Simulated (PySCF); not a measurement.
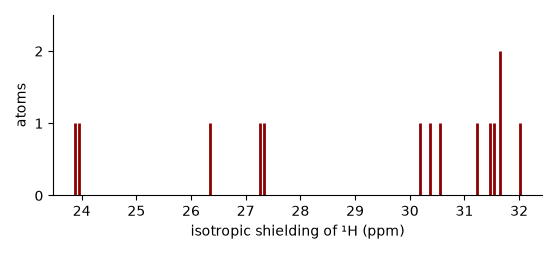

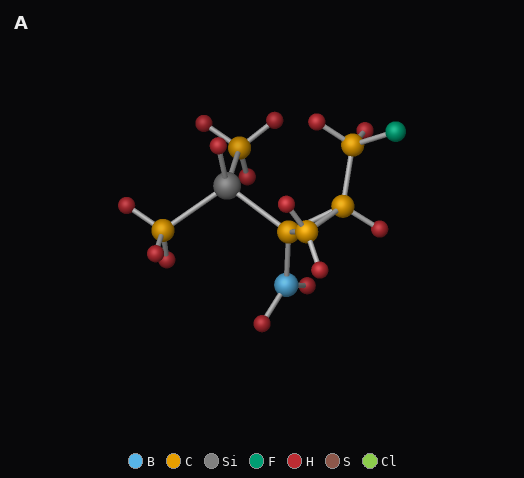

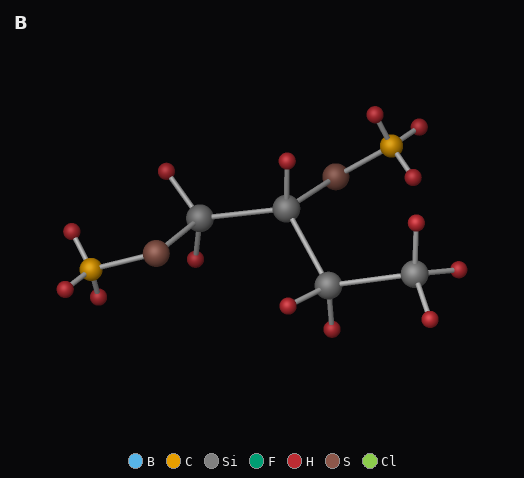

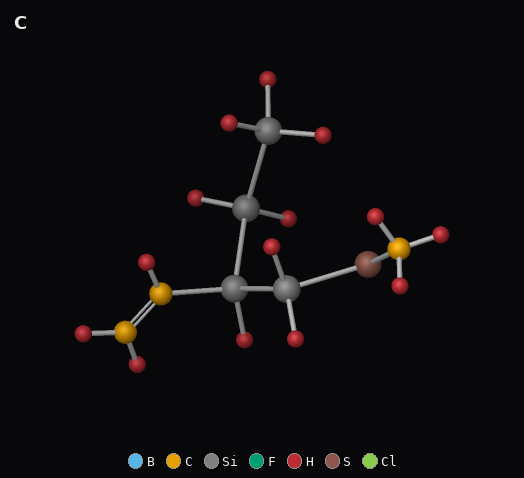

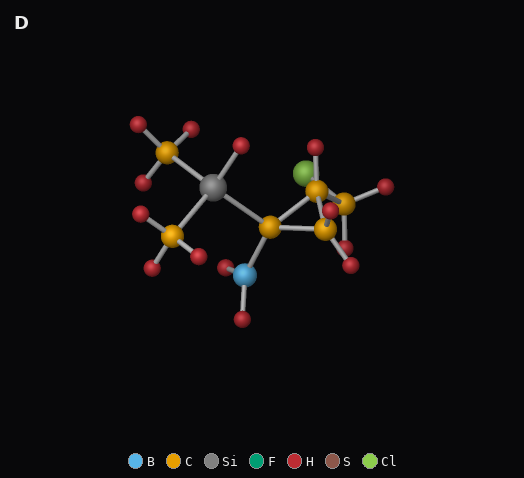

The sticks are computed shieldings of one of the molecules, for one fixed geometry (GFN2-xTB) with near-equal lines merged to their mean. Low shielding means a high chemical shift. Method: GIAO PBE0/pcSseg-1 NMR shielding, non-relativistic, gas phase (PySCF 2.14.0).

Match the spectrum to a structure.

Answer. A, `B[C@@]1([SiH](C)C)C[C@@H]1CF`. Its 14 H atoms give lines at 23.89, 23.96, 26.34, 27.26, 27.34, 30.19, 30.38, 30.55, 31.23, 31.47, 31.55, 31.66 (2 atoms), 32.01 ppm.

The geometry is semi-empirical. Around B, Si such bond lengths and angles can be off by a tenth of an ångström or more and by several degrees, and values that hang on the shape move with them.

Timing: 4 timed runs behind this (PBE0/pcSseg-1 NMR shielding; inputs of 22 to 23 atoms) needed 85 s to 1.8 min of wall time each, on one thread of Arm Neoverse N1. The hosts were shared with other jobs, which can slow a run.
